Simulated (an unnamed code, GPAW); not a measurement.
# stanene bilayer, AA': converging a work function, part 2 of 3

Wanted: a convergence study on the slab stanene bilayer, AA'.

GPAW 26.7.0 and the unnamed code; unnamed-code plane waves; layer without images along its normal, relaxation of atoms and in-plane cell, with D3(BJ) dispersion (the session's first sound run).

So far. Step 2 (Relaxing the atoms): The relaxation lowered the energy of the cell by 0.0341 eV.

### 3. Plane waves, PBE

The work function is the vacuum plateau of the electrostatic potential less the Fermi level; a dipole layer lets the two faces have plateaus of their own.

This step: GPAW, PAW setups; slab in vacuum (GPAW 26.7.0).

The cell differs from the one that the last finished run ended in (c 33.200 → 22.981 Å).

run.py

```python
import json
import numpy as np
from ase import Atoms
from gpaw import GPAW, PW

slab = Atoms(
    ['Sn', 'Sn', 'Sn', 'Sn'],
    positions=[
        [2.29853, 1.32706, 9.00000],
        [-0.00000, 2.65411, 10.01953],
        [-0.00000, 2.65411, 12.96125],
        [2.29853, 1.32706, 13.98077]],
    cell=[[4.59706, 0.0, 0.0], [-2.29853, 3.98117, 0.0], [0.0, 0.0, 22.9808]],
    pbc=[True, True, False])

slab.calc = GPAW(mode=PW(400), xc='PBE', kpts={'size': (9, 9, 1), 'gamma': True},
                 occupations={'name': 'fermi-dirac', 'width': 0.05}, nbands='200%',
                 convergence={'density': 1e-05}, maxiter=200,
                 poissonsolver={'dipolelayer': 'xy'},
                 symmetry={'tolerance': 1e-3}, txt='slab.txt')
result = {}
energy = slab.get_potential_energy()
fermi = slab.calc.get_fermi_level()
v = slab.calc.get_electrostatic_potential().mean((0, 1)) - fermi
n = slab.calc.get_pseudo_density().mean((0, 1))
L = slab.cell[2, 2]
z = np.arange(len(v)) * L / len(v)
low, high = slab.positions[:, 2].min(), slab.positions[:, 2].max()
below, above = np.interp([low - 6.8, high + 6.8], z, v)
slopes = [np.interp(x, z, np.gradient(v, z)) for x in (low - 6.8, high + 6.8)]
eps = np.array([[slab.calc.get_eigenvalues(k, s) for k in range(len(slab.calc.get_ibz_k_points()))]
                for s in range(slab.calc.get_number_of_spins())]) - fermi
top, bottom = eps[eps < 0].max(), eps[eps > 0].min()
dipole = slab.get_dipole_moment()[2]
print(f'energy {energy:.4f} eV, Fermi level {fermi:.4f} eV, dipole {dipole:.5f} e A')
print(f'potential 6.8 A off the faces, from the Fermi level: lower {below:.4f} eV, upper {above:.4f} eV')
print(f'slope of the potential there: lower {slopes[0]:.5f}, upper {slopes[1]:.5f} eV/A')
print(f'nearest levels on the mesh: {top:.4f} and {bottom:.4f} eV')
print('magnetic moment', round(slab.get_magnetic_moment(), 3))
result.update(energy=energy, fermi=fermi, dipole=dipole, below=below, above=above, slopes=slopes, edges=[top, bottom],
              z=z.tolist(), v=v.tolist(), n=n.tolist(), positions=slab.positions.tolist(),
              forces=slab.get_forces(apply_constraint=False).tolist(), moments=slab.get_magnetic_moments().tolist())
json.dump(result, open('result.json', 'w'))
```

Command:

```console
$ OMP_NUM_THREADS=1 OPENBLAS_NUM_THREADS=1 python run.py
```

Log:

```text
energy -14.2527 eV, Fermi level -1.5783 eV, dipole -0.00026 e A
potential 6.8 A off the faces, from the Fermi level: lower 4.4896 eV, upper 4.4930 eV
slope of the potential there: lower -0.00009, upper 0.00009 eV/A
nearest levels on the mesh: -0.0073 and 0.0950 eV
magnetic moment 0.0
```

Numbers from this step:

```
dipole along the normal                    : -2.58e-4 e·Å
levels nearest the Fermi level on the mesh : -0.007276, 0.09500 eV from the Fermi level
upper work function                        : 4.493 eV
lower work function                        : 4.490 eV
```

The electrostatic potential energy of an electron (without an applied field's), less the Fermi level, planar mean oscillates, so the rows of the table below give means over windows of 2.5 Å about each position, cut where the curve ends. Its maxima inside the range that stand out by 2 % of the span (Å: eV): 9.5: -9.62, 11.5: 3.20, 13.5: -9.62. Its minima: 9.1: -10.6, 9.9: -10.7, 13.1: -10.7, 13.8: -10.6.

The electrostatic potential energy of an electron (without an applied field's), less the Fermi level, planar mean by z; means over each step:

```tsv
z (Å)	electrostatic potential energy of an electron (without an applied field's), less the Fermi level, planar mean (eV)
0.0	4.49
2.5	4.49
5.0	4.48
7.5	2.12
10.0	-6.39
12.5	-3.92
15.0	-0.605
17.5	4.47
20.0	4.49
22.5	4.49
```

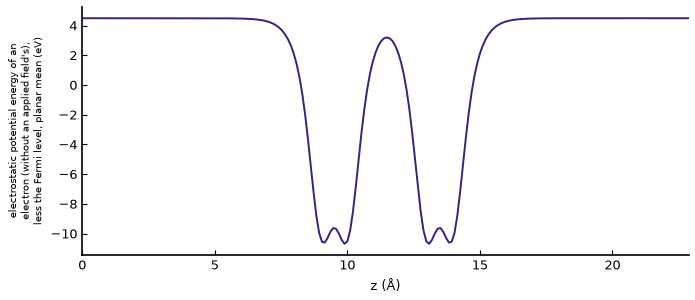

Electrostatic potential energy of an electron (without an applied field's), less the Fermi level, planar mean against z.

The pseudo valence density, planar mean oscillates, so the rows of the table below give means over windows of 1.06 Å about each position, cut where the curve ends. Its maxima inside the range that stand out by 2 % of the span (Å: e/Å³): 8.9: 0.826, 10.0: 0.854, 13.0: 0.853, 14.0: 0.826. Its minima: 9.6: 0.542, 11.5: 0.0585, 13.4: 0.542.

Table of pseudo valence density, planar mean by z; means over each step:

```tsv
z (Å)	pseudo valence density, planar mean (e/Å³)
4.77	4.3e-5
5.83	5.7e-4
6.89	0.00747
7.95	0.0975
9.01	0.632
10.07	0.614
11.13	0.101
12.19	0.214
13.25	0.683
14.31	0.491
15.37	0.0423
16.43	0.00334
17.49	2.5e-4
18.55	1.9e-5
```

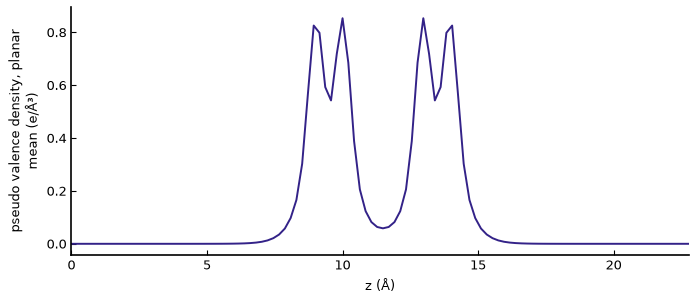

Pseudo valence density, planar mean, plotted against z.

Force by atom:

```tsv
atom	x (eV/Å)	y (eV/Å)	z (eV/Å)	size
Sn1	0.0000	0.0000	-0.0424	0.0424
Sn2	0.0000	0.0000	-0.0756	0.0756
Sn3	0.0000	0.0000	0.0756	0.0756
Sn4	0.0000	0.0000	0.0424	0.0424
```

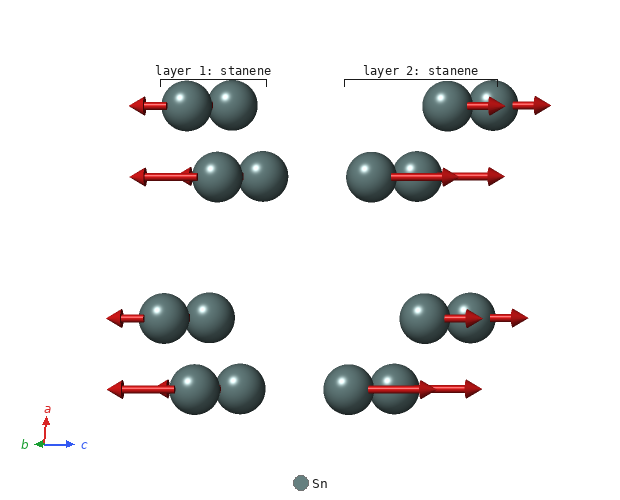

Force as arrows, the longest 0.0756 eV/Å. 2×2×1 cells are drawn.

The potential is flat to 8.6e-5 eV/Å where it is read, so the vacuum is wide enough. The geometry is the other program's minimum (found with a dispersion term); here the largest force on a free atom is 0.076 eV/Å.

### 4. Cutoff 200

The cutoff limits how sharply the smooth valence waves can vary, which tells mostly near the atoms.

run.py, as its differences from that of step 3:

```diff
@@ -15,3 +15,3 @@
 
-slab.calc = GPAW(mode=PW(400), xc='PBE', kpts={'size': (9, 9, 1), 'gamma': True},
+slab.calc = GPAW(mode=PW(200), xc='PBE', kpts={'size': (9, 9, 1), 'gamma': True},
                  occupations={'name': 'fermi-dirac', 'width': 0.05}, nbands='200%',
```

Log:

```text
energy -10.9819 eV, Fermi level -1.5798 eV, dipole -0.00026 e A
potential 6.8 A off the faces, from the Fermi level: lower 4.4985 eV, upper 4.5019 eV
slope of the potential there: lower -0.00058, upper 0.00058 eV/A
nearest levels on the mesh: -0.0074 and 0.0958 eV
magnetic moment 0.0
```

The run finished. A setting was moved off its sound value on purpose, so it serves as a test and not as the result.

The fault put into the input: a cutoff under that of the base run: the energy of the cell lies 3.3 eV from the base value (ecut = 200).

The two runs compared:

```tsv
quantity	this run	sound run	difference
upper work function (eV)	4.5019	4.4930	0.00886
lower work function (eV)	4.4985	4.4896	0.00887
```

### 5. Cutoff 300

The cutoff limits how sharply the smooth valence waves can vary, which tells mostly near the atoms.

run.py, as its differences from that of step 4:

```diff
@@ -15,3 +15,3 @@
 
-slab.calc = GPAW(mode=PW(200), xc='PBE', kpts={'size': (9, 9, 1), 'gamma': True},
+slab.calc = GPAW(mode=PW(300), xc='PBE', kpts={'size': (9, 9, 1), 'gamma': True},
                  occupations={'name': 'fermi-dirac', 'width': 0.05}, nbands='200%',
```

Log:

```text
energy -12.4763 eV, Fermi level -1.5793 eV, dipole -0.00026 e A
potential 6.8 A off the faces, from the Fermi level: lower 4.4929 eV, upper 4.4962 eV
slope of the potential there: lower -0.00012, upper 0.00012 eV/A
nearest levels on the mesh: -0.0073 and 0.0954 eV
magnetic moment 0.0
```

The run finished. A setting was moved off its sound value on purpose, so it serves as a test and not as the result.

The fault put into the input: a cutoff under that of the base run: the energy of the cell lies 1.8 eV from the base value (ecut = 300).

The two runs compared:

```tsv
quantity	this run	sound run	difference
upper work function (eV)	4.4962	4.4930	0.00324
lower work function (eV)	4.4929	4.4896	0.00324
```

### 6. Cutoff 700: ecut = 700

The cutoff limits how sharply the smooth valence waves can vary, which tells mostly near the atoms.

run.py, as its differences from that of step 5:

```diff
@@ -15,3 +15,3 @@
 
-slab.calc = GPAW(mode=PW(300), xc='PBE', kpts={'size': (9, 9, 1), 'gamma': True},
+slab.calc = GPAW(mode=PW(700), xc='PBE', kpts={'size': (9, 9, 1), 'gamma': True},
                  occupations={'name': 'fermi-dirac', 'width': 0.05}, nbands='200%',
```

Log:

```text
energy -14.7471 eV, Fermi level -1.5788 eV, dipole -0.00026 e A
potential 6.8 A off the faces, from the Fermi level: lower 4.4891 eV, upper 4.4924 eV
slope of the potential there: lower -0.00001, upper 0.00001 eV/A
nearest levels on the mesh: -0.0072 and 0.0947 eV
magnetic moment 0.0
```

Numbers from this step:

| Quantity | Value |
| --- | --- |
| levels nearest the Fermi level on the mesh | -0.007205, 0.09468 eV from the Fermi level |
| upper work function | 4.492 eV |
| lower work function | 4.489 eV |

The electrostatic potential energy of an electron (without an applied field's), less the Fermi level, planar mean oscillates, so the rows of the table below give means over windows of 2 Å about each position, cut where the curve ends. Its maxima inside the range that stand out by 2 % of the span (Å: eV): 9.5: -9.60, 11.5: 3.20, 13.5: -9.60. Its minima: 9.1: -10.6, 9.9: -10.7, 13.1: -10.7, 13.9: -10.6.

Table of electrostatic potential energy of an electron (without an applied field's), less the Fermi level, planar mean by z; means over each step:

```tsv
z (Å)	electrostatic potential energy of an electron (without an applied field's), less the Fermi level, planar mean (eV)
0	4.49
2	4.49
4	4.49
6	4.44
8	-0.130
10	-7.15
12	-0.805
14	-6.87
16	4.00
18	4.49
20	4.49
22	4.49
```

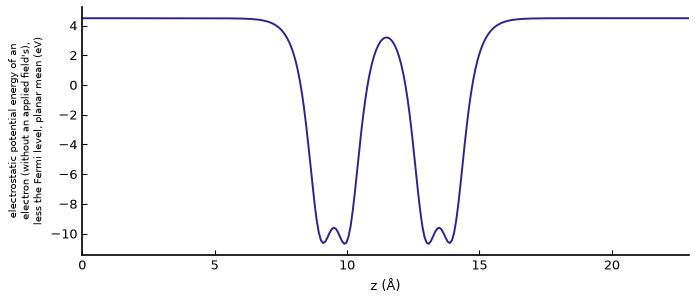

Electrostatic potential energy of an electron (without an applied field's), less the Fermi level, planar mean, plotted against z.

The pseudo valence density, planar mean oscillates, so the rows of the table below give means over windows of 0.96 Å about each position, cut where the curve ends. Its maxima inside the range that stand out by 2 % of the span (Å: e/Å³): 9.10: 0.834, 10.05: 0.841, 12.93: 0.841, 13.88: 0.834. Its minima: 9.58: 0.543, 11.49: 0.0585, 13.41: 0.543.

Pseudo valence density, planar mean against z; means over each step:

```tsv
z (Å)	pseudo valence density, planar mean (e/Å³)
4.32	1.3e-5
5.28	1.4e-4
6.24	0.00145
7.20	0.0148
8.16	0.159
9.12	0.675
10.08	0.635
11.04	0.111
12.00	0.126
12.96	0.651
13.92	0.665
14.88	0.136
15.84	0.0129
16.80	0.00127
17.76	1.2e-4
18.72	1.2e-5
```

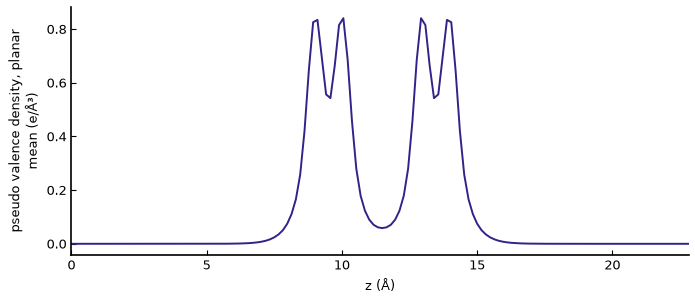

Pseudo valence density, planar mean, plotted against z.

Force by atom:

```tsv
atom	x (eV/Å)	y (eV/Å)	z (eV/Å)	size
Sn1	0.0000	0.0000	-0.0366	0.0366
Sn2	0.0000	0.0000	-0.0765	0.0765
Sn3	0.0000	0.0000	0.0765	0.0765
Sn4	0.0000	0.0000	0.0366	0.0366
```

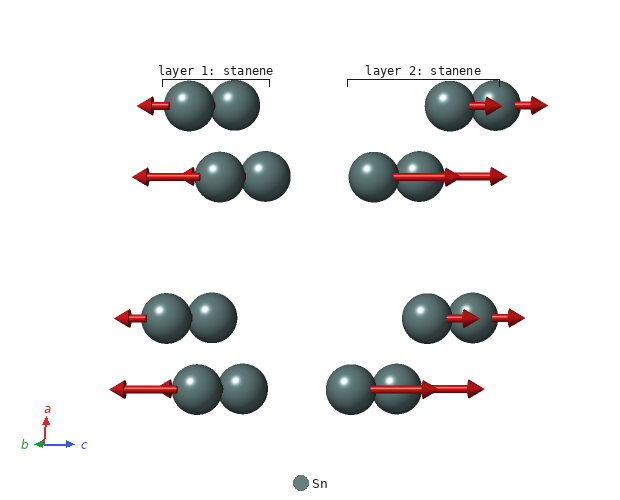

Force as arrows, the longest 0.0765 eV/Å. 2×2×1 cells are drawn.

The upper face's work function is 4.492 eV, against 4.493 eV in the first plane-wave PBE run at this geometry.

### 7. K mesh 3×3

The mesh in the plane samples the bands: a metal's Fermi level needs it dense, and band edges must lie on it.

run.py, as its differences from that of step 6:

```diff
@@ -15,3 +15,3 @@
 
-slab.calc = GPAW(mode=PW(700), xc='PBE', kpts={'size': (9, 9, 1), 'gamma': True},
+slab.calc = GPAW(mode=PW(400), xc='PBE', kpts={'size': (3, 3, 1), 'gamma': True},
                  occupations={'name': 'fermi-dirac', 'width': 0.05}, nbands='200%',
```

Log:

```text
energy -13.7581 eV, Fermi level -1.4198 eV, dipole -0.00026 e A
potential 6.8 A off the faces, from the Fermi level: lower 4.3597 eV, upper 4.3630 eV
slope of the potential there: lower -0.00009, upper 0.00009 eV/A
nearest levels on the mesh: -0.3699 and 0.0362 eV
magnetic moment 0.0
```

The run finished with changed settings (kpts = [3, 3]); it serves as a test.

Side by side:

```tsv
quantity	this run	sound run	difference
upper work function (eV)	4.3630	4.4930	-0.130
lower work function (eV)	4.3597	4.4896	-0.130
```

One result that differs is the lower work function, 4.36 eV against 4.49 eV.

### 8. K mesh 5×5

The mesh in the plane samples the bands: a metal's Fermi level needs it dense, and band edges must lie on it.

run.py, as its differences from that of step 7:

```diff
@@ -15,3 +15,3 @@
 
-slab.calc = GPAW(mode=PW(400), xc='PBE', kpts={'size': (3, 3, 1), 'gamma': True},
+slab.calc = GPAW(mode=PW(400), xc='PBE', kpts={'size': (5, 5, 1), 'gamma': True},
                  occupations={'name': 'fermi-dirac', 'width': 0.05}, nbands='200%',
```

Log:

```text
energy -14.2006 eV, Fermi level -1.6597 eV, dipole -0.00026 e A
potential 6.8 A off the faces, from the Fermi level: lower 4.5745 eV, upper 4.5778 eV
slope of the potential there: lower -0.00008, upper 0.00008 eV/A
nearest levels on the mesh: -0.0583 and 0.3778 eV
magnetic moment 0.0
```

The run finished with changed settings (kpts = [5, 5]); it serves as a test.

The two runs compared:

```tsv
quantity	this run	sound run	difference
upper work function (eV)	4.5778	4.4930	0.0848
lower work function (eV)	4.5745	4.4896	0.0848
```

One result that differs is the lower work function, 4.57 eV against 4.49 eV.

### 9. K mesh 14×14: kpts = [14, 14]

The mesh in the plane samples the bands: a metal's Fermi level needs it dense, and band edges must lie on it.

run.py, as its differences from that of step 8:

```diff
@@ -15,3 +15,3 @@
 
-slab.calc = GPAW(mode=PW(400), xc='PBE', kpts={'size': (5, 5, 1), 'gamma': True},
+slab.calc = GPAW(mode=PW(400), xc='PBE', kpts={'size': (14, 14, 1), 'gamma': True},
                  occupations={'name': 'fermi-dirac', 'width': 0.05}, nbands='200%',
```

Log:

```text
energy -14.2573 eV, Fermi level -1.5750 eV, dipole -0.00026 e A
potential 6.8 A off the faces, from the Fermi level: lower 4.4855 eV, upper 4.4889 eV
slope of the potential there: lower -0.00009, upper 0.00009 eV/A
nearest levels on the mesh: -0.0426 and 0.0482 eV
magnetic moment 0.0
```

This step gave:

| Item | Value |
| --- | --- |
| levels nearest the Fermi level on the mesh | -0.04257, 0.04824 eV from the Fermi level |
| upper work function | 4.489 eV |
| lower work function | 4.486 eV |

The electrostatic potential energy of an electron (without an applied field's), less the Fermi level, planar mean oscillates, so the rows of the table below give means over windows of 1 Å about each position, cut where the curve ends. Its maxima inside the range that stand out by 2 % of the span (Å: eV): 9.5: -9.63, 11.5: 3.20, 13.5: -9.63. Its minima: 9.1: -10.6, 9.9: -10.7, 13.1: -10.7, 13.8: -10.6.

Electrostatic potential energy of an electron (without an applied field's), less the Fermi level, planar mean against z; means over each step:

```tsv
z (Å)	electrostatic potential energy of an electron (without an applied field's), less the Fermi level, planar mean (eV)
0	4.49
1	4.49
2	4.49
3	4.49
4	4.49
5	4.48
6	4.46
7	4.20
8	1.37
9	-8.76
10	-8.91
11	1.09
12	0.948
13	-9.02
14	-8.62
15	1.50
16	4.22
17	4.46
18	4.49
19	4.49
20	4.49
21	4.49
22	4.49
```

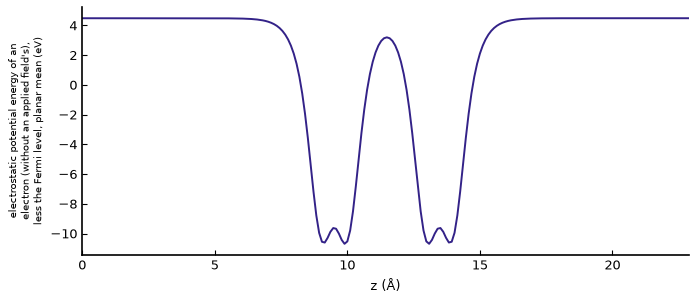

Electrostatic potential energy of an electron (without an applied field's), less the Fermi level, planar mean, plotted against z.

The upper face's work function is 4.489 eV, against 4.493 eV in the first plane-wave PBE run at this geometry.

### 10. Scheme Fermi-Dirac, smearing 0.3

Smearing changes the occupations near the Fermi level, and with them the level itself. Smearing helps the SCF of a metal converge, but it blurs occupations at band edges near the Fermi level.

run.py, as its differences from that of step 9:

```diff
@@ -15,4 +15,4 @@
 
-slab.calc = GPAW(mode=PW(400), xc='PBE', kpts={'size': (14, 14, 1), 'gamma': True},
-                 occupations={'name': 'fermi-dirac', 'width': 0.05}, nbands='200%',
+slab.calc = GPAW(mode=PW(400), xc='PBE', kpts={'size': (9, 9, 1), 'gamma': True},
+                 occupations={'name': 'fermi-dirac', 'width': 0.3}, nbands='200%',
                  convergence={'density': 1e-05}, maxiter=200,
```

Log:

```text
energy -14.3137 eV, Fermi level -1.4903 eV, dipole -0.00026 e A
potential 6.8 A off the faces, from the Fermi level: lower 4.4238 eV, upper 4.4272 eV
slope of the potential there: lower -0.00008, upper 0.00008 eV/A
nearest levels on the mesh: -0.0112 and 0.0371 eV
magnetic moment 0.0
```

This step gave:

```
dipole along the normal                    : -2.59e-4 e·Å
levels nearest the Fermi level on the mesh : -0.01124, 0.03715 eV from the Fermi level
upper work function                        : 4.427 eV
lower work function                        : 4.424 eV
```

The electrostatic potential energy of an electron (without an applied field's), less the Fermi level, planar mean oscillates, so the rows of the table below give means over windows of 2.5 Å about each position, cut where the curve ends. Its maxima inside the range that stand out by 2 % of the span (Å: eV): 9.5: -9.77, 11.5: 3.08, 13.5: -9.77. Its minima: 9.1: -10.7, 9.9: -10.8, 13.1: -10.8, 13.8: -10.7.

Table of electrostatic potential energy of an electron (without an applied field's), less the Fermi level, planar mean by z; means over each step:

```tsv
z (Å)	electrostatic potential energy of an electron (without an applied field's), less the Fermi level, planar mean (eV)
0.0	4.42
2.5	4.42
5.0	4.42
7.5	2.03
10.0	-6.53
12.5	-4.05
15.0	-0.709
17.5	4.41
20.0	4.43
22.5	4.43
```

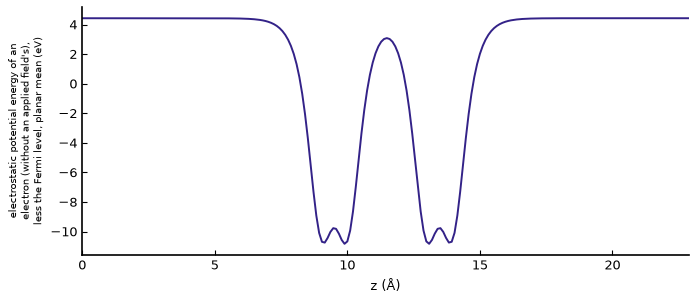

Electrostatic potential energy of an electron (without an applied field's), less the Fermi level, planar mean against z.

The upper face's work function is 4.427 eV, against 4.493 eV in the first plane-wave PBE run at this geometry.

(Part 2 of 3 ends here.)

[Logs are printed without paths, hosts, clocks, repeated set-up lines and the standing remarks that a program may print on its own settings, such as how far it seeks lower states.]

[Hosts, paths, dates, database ids (printed as entryN), source tags and the programs' standing remarks are cut or masked in the printed files.]
